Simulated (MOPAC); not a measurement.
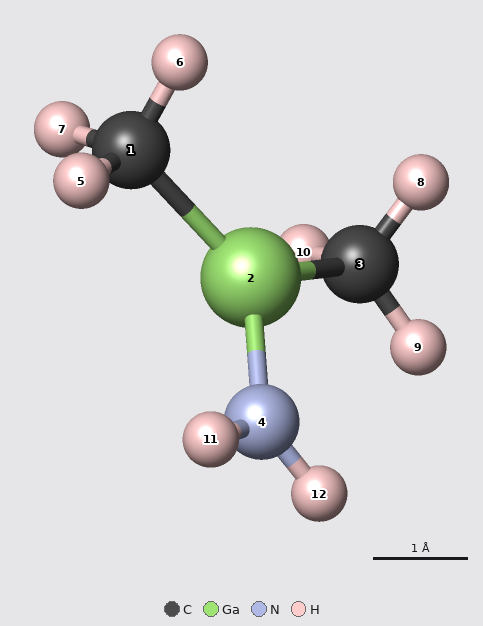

**Figure 1.** The input geometry (ball-and-stick view, seen at a tilt; atoms are numbered from 1 in the order of the input). Sticks mark near contacts. Bond lengths as drawn: C–Ga 1.97 Å, C–H 1.09 Å, Ga–N 1.82 Å and H–N 1.01 Å.

# Excited-state calculation, with input and output: C₂H₈GaN

C₂H₈GaN, SMILES [CH3][Ga]([CH3])[NH2], computed with PM6, closed shell (MOPAC 23.2.5).

The geometry comes from this level: PBE0-D4/def2-TZVP.

## Input (mol.mop)
```
PM6 1SCF MECI C.I.=(4,2) CISD AUX(PRECISION=6) THREADS=1


C     0.000000  0    0.000000  0    0.000000  0   0   0   0
Ga    1.966630  1    0.000000  0    0.000000  0   1   0   0
C     1.966627  1  126.071140  1    0.000000  0   2   1   0
N     1.824013  1  116.967110  1  179.973460  1   2   3   1
H     1.091141  1  111.751450  1   -0.531730  1   1   2   4
H     1.093030  1  108.306170  1 -122.049160  1   1   5   2
H     1.092955  1  108.333520  1 -115.843060  1   1   5   6
H     1.092940  1  110.638910  1 -121.532630  1   3   2   4
H     1.091216  1  108.325200  1 -122.810050  1   3   8   2
H     1.093039  1  108.296240  1  115.839530  1   3   9   8
H     1.005833  1  124.238070  1  179.943580  1   4   2   3
H     1.005855  1  111.514340  1  179.810670  1   4  11   2
```

Run on 1 thread of Arm Neoverse N1, 98 GiB of memory available, shared host.

Launch command:
```bash
mopac mol.mop
```

## Output
```
MOPAC v23.2.5
PM6 CALCULATION RESULTS

 *  PM6        - The PM6 Hamiltonian to be used
 *  CISD       - C.I. USES 1 AND 2 ELECTRON EXCITATIONS
 *  C.I.=(N,M) - 2 DOUBLY FILLED LEVELS USED IN A C.I. INVOLVING 4 M.O.'S
 *  1SCF       - DO 1 SCF AND THEN STOP
 *  THREADS=1  - MULTI-THREADING NOT USED
 *  AUX        - OUTPUT AUXILIARY INFORMATION
 *  MECI       - M.E.C.I. WORKING TO BE PRINTED
PM6 1SCF MECI C.I.=(4,2) CISD AUX(PRECISION=6) THREADS=1

  ATOM    CHEMICAL      BOND LENGTH      BOND ANGLE     TWIST ANGLE
 NUMBER    SYMBOL       (ANGSTROMS)      (DEGREES)       (DEGREES)
   (I)                     NA:I           NB:NA:I       NC:NB:NA:I       NA    NB    NC
     1       C          0.00000000       0.0000000       0.0000000        0     0     0
     2      Ga          1.96663000  *    0.0000000       0.0000000        1     0     0
     3       C          1.96662700  *  126.0711400  *    0.0000000        2     1     0
     4       N          1.82401300  *  116.9671100  *  179.9734600  *     2     3     1
     5       H          1.09114100  *  111.7514500  *   -0.5317300  *     1     2     4
     6       H          1.09303000  *  108.3061700  * -122.0491600  *     1     5     2
     7       H          1.09295500  *  108.3335200  * -115.8430600  *     1     5     6
     8       H          1.09294000  *  110.6389100  * -121.5326300  *     3     2     4
     9       H          1.09121600  *  108.3252000  * -122.8100500  *     3     8     2
    10       H          1.09303900  *  108.2962400  *  115.8395300  *     3     9     8
    11       H          1.00583300  *  124.2380700  *  179.9435800  *     4     2     3
    12       H          1.00585500  *  111.5143400  *  179.8106700  *     4    11     2

          CARTESIAN COORDINATES

    NO.       ATOM           X           Y           Z

     1         C          0.0000      0.0000      0.0000
     2        Ga          1.9666      0.0000      0.0000
     3         C          3.1246      1.5896      0.0000
     4         N          2.7936     -1.6258     -0.0008
     5         H         -0.4044     -1.0134     -0.0099
     6         H         -0.3842      0.5143      0.8846
     7         H         -0.3848      0.5322     -0.8737
     8         H          2.9194      2.2157      0.8720
     9         H          4.1818      1.3197      0.0126
    10         H          2.9371      2.2013     -0.8862
    11         H          2.3091     -2.5072      0.0000
    12         H          3.7914     -1.7533      0.0011

           Empirical Formula: C2 H8 N Ga  =    12 atoms

      MOLECULAR POINT GROUP   :   C2v

      RHF CALCULATION, NO. OF DOUBLY OCCUPIED LEVELS = 12

 -------------------------------------------------------------------------------
 PM6 1SCF MECI C.I.=(4,2) CISD AUX(PRECISION=6) THREADS=1

     1SCF WAS SPECIFIED, SO BFGS WAS NOT USED
     SCF FIELD WAS ACHIEVED

                              PM6 CALCULATION

          FINAL HEAT OF FORMATION =          1.80682 KCAL/MOL =       7.55976 KJ/MOL

          COSMO AREA              =        125.48 SQUARE ANGSTROMS
          COSMO VOLUME            =        109.25 CUBIC ANGSTROMS

          IONIZATION POTENTIAL    =          9.542390 EV          STATE:   1 SINGLET A1
          HOMO LUMO ENERGIES (EV) =         -9.542  1.077
          NO. OF FILLED LEVELS    =         12
          MOLECULAR WEIGHT        =        115.8269         POINT GROUP:  C2v

          MOLECULAR DIMENSIONS (Angstroms)

            Atom       Atom       Distance
            H     9    H     5     5.14555
            H    12    H     8     4.02725
            H     6    H    10     1.74471

          SCF CALCULATIONS        =          1

          WALL-CLOCK TIME         =      0.016 SECONDS
          COMPUTATION TIME        =      0.015 SECONDS

  ATOM    CHEMICAL      BOND LENGTH      BOND ANGLE     TWIST ANGLE
 NUMBER    SYMBOL       (ANGSTROMS)      (DEGREES)       (DEGREES)
   (I)                     NA:I           NB:NA:I       NC:NB:NA:I       NA    NB    NC
     1       C          0.00000000       0.0000000       0.0000000        0     0     0
     2      Ga          1.96663000  *    0.0000000       0.0000000        1     0     0
     3       C          1.96662700  *  126.0711400  *    0.0000000        2     1     0
     4       N          1.82401300  *  116.9671100  *  179.9734600  *     2     3     1
     5       H          1.09114100  *  111.7514500  *   -0.5317300  *     1     2     4
     6       H          1.09303000  *  108.3061700  * -122.0491600  *     1     5     2
     7       H          1.09295500  *  108.3335200  * -115.8430600  *     1     5     6
     8       H          1.09294000  *  110.6389100  * -121.5326300  *     3     2     4
     9       H          1.09121600  *  108.3252000  * -122.8100500  *     3     8     2
    10       H          1.09303900  *  108.2962400  *  115.8395300  *     3     9     8
    11       H          1.00583300  *  124.2380700  *  179.9435800  *     4     2     3
    12       H          1.00585500  *  111.5143400  *  179.8106700  *     4    11     2

                             CARTESIAN COORDINATES

   1    C        0.000000000     0.000000000     0.000000000
   2   Ga        1.966630000     0.000000000     0.000000000
   3    C        3.124558928     1.589598174     0.000000000
   4    N        2.793629278    -1.625759838    -0.000753033
   5    H       -0.404356061    -1.013403844    -0.009874542
   6    H       -0.384226464     0.514340014     0.884612319
   7    H       -0.384771094     0.532197644    -0.873651821
   8    H        2.919351358     2.215688640     0.872019739
   9    H        4.181797415     1.319706805     0.012561428
  10    H        2.937074203     2.201285196    -0.886240780
  11    H        2.309063421    -2.507176525     0.000006819
  12    H        3.791361471    -1.753318741     0.001112069

           Empirical Formula: C2 H8 N Ga  =    12 atoms

      MOLECULAR POINT GROUP   :   C2v

                  EIGENVALUES
 -29.63206 -24.50881 -24.50387 -16.88953 -16.32191 -13.98813 -13.80480 -13.47729
 -13.33657 -12.02082 -10.67621  -9.54239   1.07676   1.49092   3.29501   4.08058
   5.97885   6.00063   6.01395   6.04786   6.41317   6.92017   6.97479   7.41770

              NET ATOMIC CHARGES AND DIPOLE CONTRIBUTIONS

  ATOM NO.   TYPE          CHARGE      No. of ELECS.   s-Pop       p-Pop
    1          C          -0.526784        4.5268     1.08119     3.44559
    2         Ga           0.190443        2.8096     1.20046     1.60909
    3          C          -0.526783        4.5268     1.08120     3.44559
    4          N          -0.577559        5.5776     1.47835     4.09921
    5          H           0.158257        0.8417     0.84174
    6          H           0.163139        0.8369     0.83686
    7          H           0.163136        0.8369     0.83686
    8          H           0.163126        0.8369     0.83687
    9          H           0.158254        0.8417     0.84175
   10          H           0.163144        0.8369     0.83686
   11          H           0.235808        0.7642     0.76419
   12          H           0.235819        0.7642     0.76418
 DIPOLE           X         Y         Z       TOTAL
 POINT-CHG.    -0.089     0.176     0.003     0.198
 HYBRID         0.369    -0.725     0.002     0.814
 SUM            0.280    -0.549     0.005     0.616

          ATOMIC ORBITAL ELECTRON POPULATIONS

     Atom    s        px        py        pz
    1  C   1.08119   1.10363   1.17164   1.17032
    2 Ga   1.20046   0.69574   0.60783   0.30552
    3  C   1.08120   1.14794   1.12734   1.17031
    4  N   1.47835   1.17168   1.18322   1.74431
    5  H   0.84174
    6  H   0.83686
    7  H   0.83686
    8  H   0.83687
    9  H   0.84175
   10  H   0.83686
   11  H   0.76419
   12  H   0.76418

          MULTI-ELECTRON CONFIGURATION INTERACTION CALCULATION

          COMPONENT OF SPIN  =  0.0

           NO OF CONFIGURATIONS CONSIDERED = 27

 CONFIGURATIONS CONSIDERED IN C.I.
 M.O. NUMBER :        11  12  13  14
          ENERGY

              1        1   1   0   0
         -0.0000       1   1   0   0

              2        1   1   0   0
          4.7260       1   0   1   0

              3        1   1   0   0
          4.6534       1   0   0   1

              4        1   1   0   0
          5.7238       0   1   1   0

              5        1   1   0   0
          6.1586       0   1   0   1

              6        1   1   0   0
          9.8949       0   0   1   1

              7        1   0   1   0
          4.7260       1   1   0   0

              8        1   0   1   0
         13.3010       1   0   1   0

              9        1   0   1   0
         13.9223       1   0   0   1

             10        1   0   1   0
          8.9727       0   1   1   0

             11        1   0   1   0
         10.1014       0   1   0   1

             12        1   0   0   1
          4.6534       1   1   0   0

             13        1   0   0   1
         13.9223       1   0   1   0

             14        1   0   0   1
         14.2290       1   0   0   1

             15        1   0   0   1
          9.2191       0   1   1   0

             16        1   0   0   1
         10.0332       0   1   0   1

             17        0   1   1   0
          5.7238       1   1   0   0

             18        0   1   1   0
          8.9727       1   0   1   0

             19        0   1   1   0
          9.2191       1   0   0   1

             20        0   1   1   0
         12.3262       0   1   1   0

             21        0   1   1   0
         13.0800       0   1   0   1

             22        0   1   0   1
          6.1586       1   1   0   0

             23        0   1   0   1
         10.1014       1   0   1   0

             24        0   1   0   1
         10.0332       1   0   0   1

             25        0   1   0   1
         13.0800       0   1   1   0

             26        0   1   0   1
         13.5191       0   1   0   1

             27        0   0   1   1
          9.8949       1   1   0   0

  STATE       ENERGY (EV)        Q.N.  SPIN   SYMMETRY              POLARIZATION
         ABSOLUTE     RELATIVE                                X           Y           Z

    1+   -0.061340    0.000000     1+  SINGLET     A1
    2     3.950010    4.011351     1   TRIPLET     B1
    3     4.031285    4.092626     1   TRIPLET     A1
    4     4.602566    4.663906     1   SINGLET     B1        0.0000      0.0000      0.0014
    5     4.796761    4.858101     2   SINGLET     A1        0.1580      0.6106      0.0000
    6     5.587498    5.648839     1   SINGLET     A2
    7     5.616817    5.678157     1   TRIPLET     A2
    8     5.625930    5.687270     1   TRIPLET     B2
    9     6.579893    6.641233     1   SINGLET     B2        0.5364      0.1387      0.0000
   10     8.433986    8.495327     1   QUINTET     B2
   11     8.863741    8.925081     2   TRIPLET     B2
   12     8.884850    8.946191     2   TRIPLET     A2
   13     8.894719    8.956060     2   SINGLET     A2
   14     9.591865    9.653205     2   SINGLET     B2        0.0000      0.0000      0.0000
   15    10.043098   10.104438     3   TRIPLET     B2
   16    10.228845   10.290185     3   TRIPLET     A2
   17    10.246746   10.308087     3   SINGLET     A2
   18    10.364446   10.425786     4   TRIPLET     B2
   19    11.245231   11.306571     3   SINGLET     B2        0.0041      0.0010      0.0000
   20    12.155656   12.216996     3   SINGLET     A1
   21    12.593620   12.654960     2   TRIPLET     B1
   22    13.566124   13.627464     2   SINGLET     B1        0.0000      0.0000      0.0004
   23    13.605130   13.666470     4   SINGLET     A1        0.0095      0.0368      0.0000
   24    13.706361   13.767702     5   SINGLET     A1        0.0000      0.0002      0.0000
   25    13.830334   13.891674     3   TRIPLET     B1
   26    14.593443   14.654784     6   SINGLET     A1        0.0041      0.0159      0.0000
   27    14.768777   14.830117     3   SINGLET     B1        0.0000      0.0000      0.0001
           The "+" symbol indicates the root used.

 *                    *
 * JOB ENDED NORMALLY *
 *                    *

 TOTAL JOB TIME:             0.03 SECONDS

 == MOPAC DONE ==
```

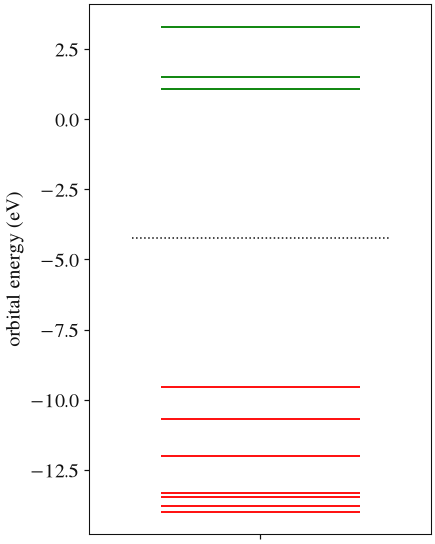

**Figure 2.** Orbital energies near the frontier; the dotted line parts filled from empty levels, and levels within 0.02 eV of each other stand side by side. Highest filled −9.54 eV, lowest empty 1.08 eV, 10.62 eV apart.

## Summary

```json
{"quantity": "outcome", "value": "converged"}
{"quantity": "heat of formation", "value": "1.81 kcal/mol"}
{"quantity": "basis functions", "value": "24"}
{"quantity": "HOMO", "value": "−9.54 eV"}
{"quantity": "LUMO", "value": "1.08 eV"}
{"quantity": "dipole moment", "value": "0.62 D"}
{"quantity": "peak memory", "value": "0.072 GiB"}
```

## Notes

MOPAC's energies along a path are heats of formation.
